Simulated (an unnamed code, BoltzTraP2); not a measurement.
# Cs3SeI (invented, antiperovskite type): band edges, effective masses and transport

How do electrons and holes move in Cs3SeI (invented, antiperovskite type)? Find the band edges, their curvature and the transport coefficients against doping.

Method: DFT LDA, scalar-relativistic, plane waves, PAW, in the unnamed code.

## Step 1: Set-up

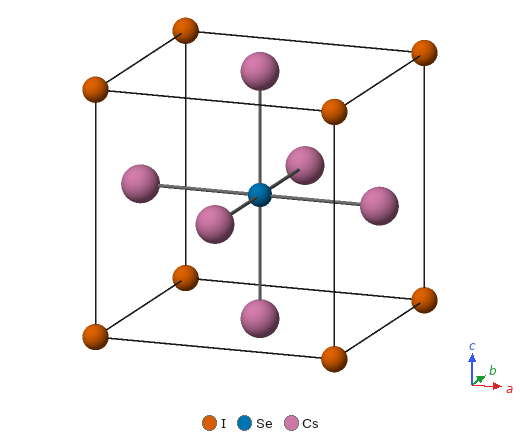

The starting structure, seen slightly off an axis (iodine orange, selenium blue, caesium pink). Some periodic images of atoms are drawn too.

## Step 2: A first look on a coarse mesh

A cheap first run: it tells metal from semiconductor and sets the mesh and the occupations of what follows.

Contents of input.yaml:

```yaml
crystal:
  lattice:
    - [7.3, 0.0, 0.0]
    - [0.0, 7.3, 0.0]
    - [0.0, 0.0, 7.3]
  atoms:
    - { symbol: I, position: [0.0, 0.0, 0.0] }
    - { symbol: Se, position: [0.5, 0.5, 0.5] }
    - { symbol: Cs, position: [0.5, 0.5, 0.0] }
    - { symbol: Cs, position: [0.5, 0.0, 0.5] }
    - { symbol: Cs, position: [0.0, 0.5, 0.5] }
kpoints:
  mp_grid: { grid: [4, 4, 4] }
hamiltonian:
  xc: lda
scf:
  occupations: { method: gaussian, width: 0.1 }
output:
  forces: true
  stress: true
  eigenvalues: true
```

Run with:

```console
$ dft run input.yaml --threads 4 --pin off --max-ram 9216MiB --backend cpu --events-out ev --progress --plain --runs-dir out
```

Numbers of over 12 decimals in the logs are rounded to 6 here.

Log:

```text
Engine: dft, x86_64-unknown-linux-gnu
Pseudopotentials: kind: paw
Pseudopotential: I, paw, valence charge 17, recommended cutoff 420 eV (normal), I.paw
Pseudopotential: Se, paw, valence charge 16, recommended cutoff 420 eV (normal), Se.paw
Pseudopotential: Cs, paw, valence charge 9, recommended cutoff 420 eV (normal), Cs.paw
Functional definition: SPW92
  exchange = slater_x
  correlation = pw_c
Crystal: 5 atoms, lattice volume = 389.017 Å³
Basis set: ecut = 420 eV, 7521 PW (Γ)
Bands: 36, of which v1, the nominal top of the filled ones, is band 30 counted from 1 (29 counted from 0)
Symmetry: 48 space group operations
Space group: Pm-3m (ITA 221), of the structure as read, at distance tolerance 7.3e-5 Å
k-points: 10 of 64
Non-local potential: I, projectors of the file, l = 0: 2, l = 1: 2, l = 2: 2, l = 3: 2
Non-local potential: Se, projectors of the file, l = 0: 2, l = 1: 2, l = 2: 3, l = 3: 1
Non-local potential: Cs, projectors of the file, l = 0: 3, l = 1: 2, l = 2: 2, l = 3: 2
PAW form: soft (Blöchl's): semilocal exchange-correlation on the pseudo side does not see the compensation charge
PAW frozen core: I, regenerated for the run's functional, and the local potential with it (the file was generated under x = pbe(κ = 0.804, μ = 0.219515), c = pbe(β = 0.066725))
PAW frozen core: Se, regenerated for the run's functional, and the local potential with it (the file was generated under x = pbe(κ = 0.804, μ = 0.219515), c = pbe(β = 0.066725))
PAW frozen core: Cs, regenerated for the run's functional, and the local potential with it (the file was generated under x = pbe(κ = 0.804, μ = 0.219515), c = pbe(β = 0.066725))
PAW one-centre angular grid: I, 590 points (default); XC on 64 Gauss nodes
PAW one-centre angular grid: Se, 590 points (default); XC on 64 Gauss nodes
PAW one-centre angular grid: Cs, 194 points (default); XC on 64 Gauss nodes
Initial density: superposition of atomic densities (neutral atoms: chi_scale 0, normalization atom), corrected by the library's trained network
Initial wavefunctions: pseudopotential atomic-orbital guess
Functional: x = slater, c = lda
SCF iter   1: F=—  HF=-29258.652339 eV  |F-HF|=—  |Δ(HF+E_count)|=         —  Δρ=3.46e-3  dr2=7.18e-2  ethr=1.77e-3  ⟨swp⟩=9.2  Hψ=1626  notcnv=0
preconditioner: auto → Resta (q_TF=auto, 1.998 Å⁻¹)  ε∞=2.4  [insulator: Δε(μ)=1.211 eV  Ē_g=9.427 eV  σ=0.100 eV  W_gap=1.00  n_scr=56 (ndim 8)  ℏωp=11.0 eV  f_vac=0.323  D(μ)=0.00/eV (n_scr^D=0)  ε∞_Penn≈2.4]
SCF iter   2: F=—  HF=-29258.635653 eV  |F-HF|=—  |Δ(HF+E_count)|=   1.67e-2  Δρ=1.66e-3  dr2=1.55e-2  ethr=1.20e-4  ⟨swp⟩=2.5  Hψ=648  notcnv=0  defer=11
SCF iter   3: F=—  HF=-29258.632427 eV  |F-HF|=—  |Δ(HF+E_count)|=   3.23e-3  Δρ=7.57e-4  dr2=4.30e-3  ethr=2.58e-5  ⟨swp⟩=2.0  Hψ=641  notcnv=0  defer=4
automatic band count: iteration 3 solves 35 bands in place of 36: the levels show a gap, and the empty bands left out lie too high to hold charge; the band table lists the bands solved (type scf.n_extra_bands for more)
SCF iter   4: F=—  HF=-29258.631942 eV  |F-HF|=—  |Δ(HF+E_count)|=   4.85e-4  Δρ=1.62e-4  dr2=3.06e-4  ethr=7.17e-6  ⟨swp⟩=2.1  Hψ=512  notcnv=0  defer=4
SCF iter   5: F=—  HF=-29258.631954 eV  |F-HF|=—  |Δ(HF+E_count)|=   1.14e-5  Δρ=5.72e-5  dr2=1.81e-5  ethr=5.10e-7  ⟨swp⟩=2.0  Hψ=641  notcnv=0  defer=4
SCF iter   6: F=—  HF=-29258.631766 eV  |F-HF|=—  |Δ(HF+E_count)|=   1.88e-4  Δρ=1.59e-5  dr2=1.77e-6  ethr=3.02e-8  ⟨swp⟩=2.0  Hψ=645  notcnv=0  defer=6
SCF iter   7: F=—  HF=-29258.631767 eV  |F-HF|=—  |Δ(HF+E_count)|=   1.48e-6  Δρ=4.79e-6  dr2=1.27e-7  ethr=2.94e-9  ⟨swp⟩=2.0  Hψ=642  notcnv=0  defer=7
SCF iter   8: F=-29258.631767 eV  HF=-29258.631767 eV  |F-HF|=1.17e-8  |Δ(HF+E_count)|=   3.06e-8  Δρ=1.17e-6  dr2=1.19e-8  ethr=1.67e-10  ⟨swp⟩=13.0  Hψ=1707  notcnv=0
SCF 1 converged in 8 iterations: F = -29258.631767 eV  dr2 = 1.19e-8
  greatest PAW one-centre occupation: 1.000 electrons in one spin orbital (limit 2), on the Se atom at site 1 (counted from 0), in its partial waves of l = 2
SCF converged after 8 iterations
Free energy (F): -29258.631767 eV
Harris-Foulkes:  -29258.631767 eV  (|F-HF|=1.17e-8)
Internal energy: -29258.631767 eV  (E = F + TS)
E sigma→0 (E₀):  -29258.631767 eV
Fermi energy:    2.011163 eV
--- Per-component energies (eV) ---
  E_band       = -1150.916957
  E_kinetic    = 732.985010
  E_local      = -7476.646347  (includes V_loc(G=0)·N_el)
  E_nonlocal   = -577.341804
  E_hartree    = 3525.410759
  E_xc         = -747.052034
  E_vxc        = -604.111488  (∫ρ·V_xc dr)
  E_paw        = -21196.036788  (= ΣΔE_a)
  E_vpaw       = -276.617534  (= ΣTr[D̂ρ^β])
  E_aug_tail   = -0.000561  (compensation charges beyond the density's cutoff)
  E_ewald      = -3523.760248
  E_core_change = 3.810246  (= ΣΔE_core)
  E_smearing   = -0.000000  (= −TS)
  E_closure    = -0.000000  (closes the sum)
  Σ components = -29258.631767   (vs F -29258.631767, Δ=0.00e0)
--- Forces (eV/Å), atoms counted from 1 ---
  atom   1  I     -0.00000000    -0.00000000    -0.00000000
  atom   2  Se     0.00000000     0.00000000     0.00000000
  atom   3  Cs    -0.00000000     0.00000000     0.00000000
  atom   4  Cs    -0.00000000    -0.00000000     0.00000000
  atom   5  Cs     0.00000000    -0.00000000    -0.00000000
  max |Σ_I F_I| component: 2.81e-29 eV/Å
--- Stress (GPa, compression-positive) ---
       -1.563245      -0.000000       0.000000
       -0.000000      -1.563245       0.000000
        0.000000       0.000000      -1.563245
  P = ⅓ Tr σ = -1.5632 GPa (-15.632 kbar)
--- Band table (eV; the first three rows and the last of 10) ---
  k-point 0: bands = [... 26 lower, -0.0757, 1.5192, 1.5192, 1.5192, 2.4908, 3.9891, 3.9891, 4.5179, ... 1 higher]
  k-point 1: bands = [... 26 lower, -0.0824, 1.1677, 1.4861, 1.4861, 2.8693, 4.0707, 4.2413, 4.6256, ... 1 higher]
  k-point 2: bands = [... 26 lower, -0.0891, 0.8861, 1.4549, 1.4549, 3.5729, 3.6946, 4.6823, 4.7858, ... 1 higher]
  k-point 9: bands = [... 26 lower, -0.1151, 0.7774, 0.7774, 0.7774, 4.2722, 4.4386, 4.4386, 4.4386, ... 1 higher]
```

Wall time 2.9 s (4 threads of Intel Xeon Platinum 8259CL at 2.50GHz (Skylake/Cascade Lake), shared host); peak memory 0.83 GiB.

In the SCF lines HF is the Harris–Foulkes energy and dr2 the Hartree energy of the density residual, in eV; the loop may stop once dr2 is under the threshold and the program's other checks hold. Hψ counts applications of the Hamiltonian.

Numbers from this step:

| Item | Value |
| --- | --- |
| free energy | -29258.6318 eV |
| pressure | -1.563 GPa |
| energy per atom | -5851.7264 eV |
| volume per atom | 77.80 Å³ |
| VBM k | 0, 0, 0 |
| CBM k | 0, 0, 0 |
| gap on the ground-state mesh | 0.9716 eV |
| direct gap on the ground-state mesh | 0.9716 eV |

The cell starts stretched (-1.6 GPa), and the mesh shows a gap of 0.97 eV.

## Step 3: Relaxation

Band edges move by tens of meV for each per cent of volume, so cell and ions are relaxed before anything is read from the bands.

Changes to input.yaml since step 2:

```diff
@@ -16,3 +16,3 @@
 scf:
-  occupations: { method: gaussian, width: 0.1 }
+  occupations: { method: gaussian, width: 0.02 }
 output:
@@ -21 +21,6 @@
   eigenvalues: true
+relax:
+  adjacent_minimum: "off"
+  f_tol: 0.005
+  max_steps: 80
+  cell: { stress_tol: 0.05 }
```

Log:

```text
[...]
Crystal: 5 atoms, lattice volume = 389.017 Å³
Basis set: ecut = 420 eV, 7521 PW (Γ)
Bands: 36, of which v1, the nominal top of the filled ones, is band 30 counted from 1 (29 counted from 0)
Symmetry: 48 space group operations
[...]
k-points: 10 of 64
[...]
SCF iter   1: F=—  HF=-29258.652584 eV  |F-HF|=—  |Δ(HF+E_count)|=         —  Δρ=3.46e-3  dr2=7.18e-2  ethr=1.77e-3  ⟨swp⟩=10.0  Hψ=1741  notcnv=0
[...]
SCF iter   8: F=-29258.631767 eV  HF=-29258.631767 eV  |F-HF|=1.05e-8  |Δ(HF+E_count)|=   1.57e-8  Δρ=1.11e-6  dr2=1.05e-8  ethr=1.67e-10  ⟨swp⟩=13.7  Hψ=1759  notcnv=0
SCF 1 converged in 8 iterations: F = -29258.631767 eV  dr2 = 1.05e-8
[...]
relax step   1: F+E_penalty+E_count = -29258.63176732 eV  Δ(F+E_penalty+E_count) = +0.000e0 eV  max|allowed force component| = 7.242e-29 eV/Å  Δτ_max = 0.0000 Å  P = -1.563 GPa  Ω = 389.017 Å³  (8 SCF iters, dr2 threshold 1.00e-7 eV, accepted)
Crystal: 5 atoms, lattice volume = 369.176 Å³
Basis set: ecut = 420 eV, 7123 PW (Γ)
[...]
iter 1 solved again at ethr=5.70e-5 eV; its pass at ethr=3.10e-3 eV (dr2=3.42e-2 eV) is discarded
[...]
SCF iter   7: F=-29258.819529 eV  HF=-29258.819529 eV  |F-HF|=7.62e-8  |Δ(HF+E_count)|=   1.54e-6  Δρ=2.76e-6  dr2=5.44e-8  ethr=8.33e-10  ⟨swp⟩=9.0  Hψ=1511  notcnv=0
SCF 2 converged in 7 iterations: F = -29258.819529 eV  dr2 = 5.44e-8
relax step   2: F+E_penalty+E_count = -29258.81952880 eV  Δ(F+E_penalty+E_count) = -1.878e-1 eV  max|allowed force component| = 3.686e-30 eV/Å  Δτ_max = 0.0000 Å  P = -1.450 GPa  Ω = 369.176 Å³  energy of the carried Pulay correction = +6.224e-4 eV  (7 SCF iters, dr2 threshold 5.00e-7 eV, accepted)
Crystal: 5 atoms, lattice volume = 316.914 Å³
Basis set: ecut = 420 eV, 6187 PW (Γ)
[...]
SCF iter   7: F=-29259.200897 eV  HF=-29259.200897 eV  |F-HF|=2.02e-7  |Δ(HF+E_count)|=   2.43e-6  Δρ=1.09e-5  dr2=4.76e-7  ethr=8.33e-10  ⟨swp⟩=11.1  Hψ=1958  notcnv=0
SCF 3 converged in 7 iterations: F = -29259.200897 eV  dr2 = 4.76e-7
relax step   3: F+E_penalty+E_count = -29259.20089734 eV  Δ(F+E_penalty+E_count) = -3.814e-1 eV  max|allowed force component| = 8.743e-30 eV/Å  Δτ_max = 0.0000 Å  P = -0.754 GPa  Ω = 316.914 Å³  energy of the carried Pulay correction = +2.430e-3 eV  (7 SCF iters, dr2 threshold 5.00e-7 eV, accepted)
[...]
relax step   4: F+E_penalty+E_count = -29259.24097057 eV  Δ(F+E_penalty+E_count) = -4.007e-2 eV  max|allowed force component| = 7.754e-30 eV/Å  Δτ_max = 0.0000 Å  P = +0.649 GPa  Ω = 274.979 Å³  energy of the carried Pulay correction = +4.087e-3 eV  (7 SCF iters, dr2 threshold 5.00e-7 eV, accepted)
[...]
relax step   5: F+E_penalty+E_count = -29259.26963218 eV  Δ(F+E_penalty+E_count) = -2.866e-2 eV  max|allowed force component| = 6.022e-30 eV/Å  Δτ_max = 0.0000 Å  P = +0.058 GPa  Ω = 288.749 Å³  energy of the carried Pulay correction = +3.520e-3 eV  (7 SCF iters, dr2 threshold 5.00e-7 eV, accepted)
[...]
relax step   6: F+E_penalty+E_count = -29259.26985478 eV  Δ(F+E_penalty+E_count) = -2.226e-4 eV  max|allowed force component| = 3.560e-30 eV/Å  Δτ_max = 0.0000 Å  P = +0.004 GPa  Ω = 290.215 Å³  energy of the carried Pulay correction = +3.461e-3 eV  (7 SCF iters, dr2 threshold 8.38e-9 eV, accepted)
[...]
SCF iter   1: F=—  HF=-29259.267312 eV  |F-HF|=—  |Δ(HF+E_count)|=         —  Δρ=1.03e-4  dr2=3.72e-6  ethr=3.22e-6  ⟨swp⟩=3.2  Hψ=2555  notcnv=0
eigensolver tolerance schedule: the retry pair's looser diagonalisation over-reported the residual by 517.67 of it (diagonalisation noise at 1.16 of the residual, at the tolerance the schedule requests for it); recorded, not acted on — ethr = c·dr2/N_el stays at c = 1.0e-1
[...]
SCF iter   2: F=—  HF=-29259.267285 eV  |F-HF|=—  |Δ(HF+E_count)|=   2.74e-5  Δρ=5.21e-5  dr2=1.18e-6  ethr=6.20e-9  ⟨swp⟩=2.2  Hψ=662  notcnv=0
[...]
SCF iter   6: F=-29259.267285 eV  HF=-29259.267285 eV  |F-HF|=3.64e-12  |Δ(HF+E_count)|=  4.37e-11  Δρ=4.33e-8  dr2=5.98e-12  ethr=1.00e-12  ⟨swp⟩=5.5  Hψ=1313  notcnv=0
SCF 7 converged in 6 iterations: F = -29259.267285 eV  dr2 = 5.98e-12
relax step   7: F+E_penalty+E_count = -29259.26728545 eV  Δ(F+E_penalty+E_count) = +2.569e-3 eV  max|allowed force component| = 3.918e-30 eV/Å  Δτ_max = 0.0000 Å  P = -0.001 GPa  Ω = 290.215 Å³  stress off target by 6.23e-4 GPa  SCF on the basis re-selected at this cell (its energy is not comparable with the rows above)  (6 SCF iters)
basis re-selected at this cell: Δ(F+E_penalty+E_count) = +2.569e-3 eV, ΔP = -0.004 GPa vs the last step (what re-selecting the basis moved, of the pressure what is left beyond the Pulay correction that the steps carried, after the strain that the cell walked since its last selection, with what the two solves' SCF thresholds leave and, on support functions, any second-order correction that the steps lacked; it is no measure of the basis error at this ecutwfc). The dense FFT grid was sized anew with the basis: this SCF ran on 45×45×45 points, the steps before it on 50×50×50, so part of this shift can come from that change (see relax.cell in the input reference). [rest of the remark cut]
SCF converged after 6 iterations
Free energy (F): -29259.267285 eV
[...]
Internal energy: -29259.267285 eV  (E = F + TS)
E sigma→0 (E₀):  -29259.267285 eV
Fermi energy:    3.907401 eV
[...]
--- Stress (GPa, compression-positive) ---
       -0.000623       0.000000      -0.000000
        0.000000      -0.000623       0.000000
       -0.000000       0.000000      -0.000623
  P = ⅓ Tr σ = -0.0006 GPa (-0.006 kbar)
--- Band table (eV; the first three rows and the last of 10) ---
  k-point 0: bands = [... 26 lower, 1.2347, 3.5257, 3.5257, 3.5257, 4.2885, 5.5726, 5.5726, 6.0845, ... 2 higher]
  k-point 1: bands = [... 26 lower, 1.2117, 2.8874, 3.4591, 3.4591, 4.7820, 5.8290, 5.8986, 6.2255, ... 2 higher]
  k-point 2: bands = [... 26 lower, 1.1892, 2.3708, 3.4005, 3.4005, 5.4930, 5.9231, 6.4251, 6.4428, ... 2 higher]
  k-point 9: bands = [... 26 lower, 1.1790, 2.1288, 2.1288, 2.1288, 6.0261, 6.3639, 6.3639, 6.3639, ... 2 higher]
--- Relaxed structure (6 steps of the walk, 6 accepted, 1 SCFs on fresh bases) ---
  F+E_penalty+E_count = -29259.26728545 eV   max|allowed force component| = 3.918e-30 eV/Å   (the final SCF, on the basis selected at the relaxed cell)
  cell:  # Å, volume = 290.2153 Å³
    - [6.620744, 0, 0]
    - [0, 6.620744, 0]
    - [0, 0, 6.620744]
  atoms:
    - { symbol: I, position: [0, 0, 0] }
    - { symbol: Se, position: [0.5, 0.5, 0.5] }
    - { symbol: Cs, position: [0.5, 0.5, 0] }
    - { symbol: Cs, position: [0.5, 0, 0.5] }
    - { symbol: Cs, position: [0, 0.5, 0.5] }
```

Wall time 20 s (4 threads); peak memory 0.88 GiB.

Relaxation path:

```tsv
step	energy less that of the first step (eV)	largest force component (eV/Å)	pressure (GPa)	volume (Å³)
1	0.0000	0.0000	-1.56	389.02
2	-0.1878	0.0000	-1.45	369.18
3	-0.5691	0.0000	-0.75	316.91
4	-0.6092	0.0000	0.65	274.98
5	-0.6379	0.0000	0.06	288.75
6	-0.6381	0.0000	0.00	290.22
7*	-0.6355	0.0000	0.00	290.22
```

Relaxation steps marked * repeat the geometry before them on a plane-wave basis chosen anew for their cell, so energy and pressure can jump there.

Forces are held to the 48 operations that the run works with; a distortion that breaks them can't arise in this run.

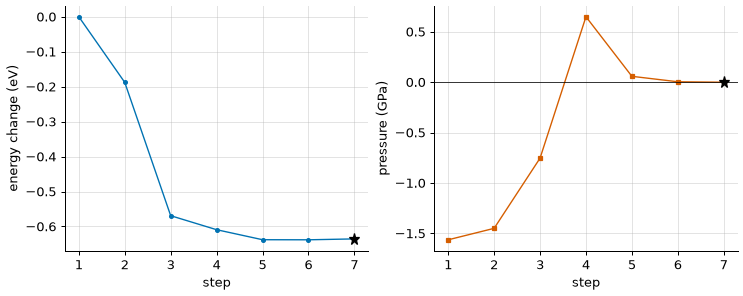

Energy and pressure along the relaxation. Stars mark steps on a basis chosen anew.

```tsv
conventional cell, symmetrised	before	after	change
a (Å)	7.300	6.621	-9.3 %
b (Å)	7.300	6.621	-9.3 %
c (Å)	7.300	6.621	-9.3 %
volume (Å³/atom)	77.80	58.04	-25.4 %
```

The relaxed structure:

```xyz
5
Lattice="6.6207 0.0000 0.0000 0.0000 6.6207 0.0000 0.0000 0.0000 6.6207" Properties=species:S:1:pos:R:3 pbc="T T T"
I     0.0000    0.0000    0.0000
Se    3.3104    3.3104    3.3104
Cs    3.3104    3.3104    0.0000
Cs    3.3104    0.0000    3.3104
Cs    0.0000    3.3104    3.3104
```

Numbers from this step:

```yaml
free_energy: -29259.2673 eV
pressure: -6.23e-4 GPa
energy_per_atom: -5851.8535 eV
volume_per_atom: 58.04 Å³
gap_on_the_ground_state_mesh: 0.7628 eV
direct_gap_on_the_ground_state_mesh: 0.7628 eV
```

The relaxation ends with a pressure of 0.00 GPa.

## Step 4: Relaxation

This relaxation starts from the cell in which the run before ended, with a plane-wave basis chosen for that cell.

Changes to input.yaml since step 3:

```diff
@@ -2,5 +2,5 @@
   lattice:
-    - [7.3, 0.0, 0.0]
-    - [0.0, 7.3, 0.0]
-    - [0.0, 0.0, 7.3]
+    - [6.6207438473, 0.0, 0.0]
+    - [0.0, 6.6207438473, 0.0]
+    - [0.0, 0.0, 6.6207438473]
   atoms:
```

Log:

```text
[...]
Crystal: 5 atoms, lattice volume = 290.215 Å³
Basis set: ecut = 420 eV, 5695 PW (Γ)
Bands: 36, of which v1, the nominal top of the filled ones, is band 30 counted from 1 (29 counted from 0)
Symmetry: 48 space group operations
[...]
k-points: 10 of 64
[...]
--- Relaxed structure (1 steps of the walk, 1 accepted, 1 SCFs on fresh bases) ---
[...]
cell:  # Å, volume = 290.2153 Å³
    - [6.6207438473, 0.0, 0.0]
    - [0.0, 6.6207438473, 0.0]
    - [0.0, 0.0, 6.6207438473]
  atoms:
    - { symbol: I, position: [0.0, 0.0, 0.0] }
    - { symbol: Se, position: [0.5, 0.5, 0.5] }
    - { symbol: Cs, position: [0.5, 0.5, 0.0] }
    - { symbol: Cs, position: [0.5, 0.0, 0.5] }
    - { symbol: Cs, position: [0.0, 0.5, 0.5] }
[key lines of the parts left out:]
SCF converged after 7 iterations
Free energy (F): -29259.267285 eV
Fermi energy:    3.907400 eV
P = ⅓ Tr σ = -0.0006 GPa (-0.006 kbar)
```

Elapsed: 4.3 s, on 4 threads; peak memory 0.74 GiB; 15 s of CPU time.

Little changed from the start: no atom moved by 0.005 Å and no cell edge by 0.1 %.

This step gave:

```
pressure : -6.24e-4 GPa
```

## Step 5: Tighter thresholds

The runs that follow take small differences, which need a base closer to rest than an ordinary relaxation gives.

Changes to input.yaml since step 4:

```diff
@@ -16,3 +16,3 @@
 scf:
-  occupations: { method: gaussian, width: 0.02 }
+  occupations: { method: fixed }
 output:
@@ -23,4 +23,4 @@
   adjacent_minimum: "off"
-  f_tol: 0.005
-  max_steps: 80
-  cell: { stress_tol: 0.05 }
+  f_tol: 0.001
+  max_steps: 60
+  cell: { stress_tol: 0.01 }
```

Log:

```text
[...]
Crystal: 5 atoms, lattice volume = 290.215 Å³
Basis set: ecut = 420 eV, 5695 PW (Γ)
Bands: 36, of which v1, the nominal top of the filled ones, is band 30 counted from 1 (29 counted from 0)
Symmetry: 48 space group operations
[...]
k-points: 10 of 64
[...]
--- Relaxed structure (1 steps of the walk, 1 accepted, 1 SCFs on fresh bases) ---
[...]
cell:  # Å, volume = 290.2153 Å³
    - [6.6207438473, 0.0, 0.0]
    - [0.0, 6.6207438473, 0.0]
    - [0.0, 0.0, 6.6207438473]
  atoms:
    - { symbol: I, position: [0.0, 0.0, 0.0] }
    - { symbol: Se, position: [0.5, 0.5, 0.5] }
    - { symbol: Cs, position: [0.5, 0.5, 0.0] }
    - { symbol: Cs, position: [0.5, 0.0, 0.5] }
    - { symbol: Cs, position: [0.0, 0.5, 0.5] }
[key lines of the parts left out:]
SCF converged after 8 iterations
Free energy (F): -29259.267285 eV
Fermi energy:    3.525722 eV
P = ⅓ Tr σ = -0.0006 GPa (-0.006 kbar)
```

Elapsed: 4.5 s, on 4 threads; peak memory 0.73 GiB; 16 s of CPU time.

Little changed from the start: no atom moved by 0.005 Å and no cell edge by 0.1 %.

[end of part 1 of 3]

[Launcher and loader lines and one remark on files are left out of these logs.]

[Logs are printed without paths, hosts, clocks, repeated set-up lines and the standing remarks that a program may print on its own settings, such as how far it seeks lower states.]

[Hosts, paths, dates, database ids (printed as entryN), source tags and the programs' standing remarks are cut or masked in the printed files.]
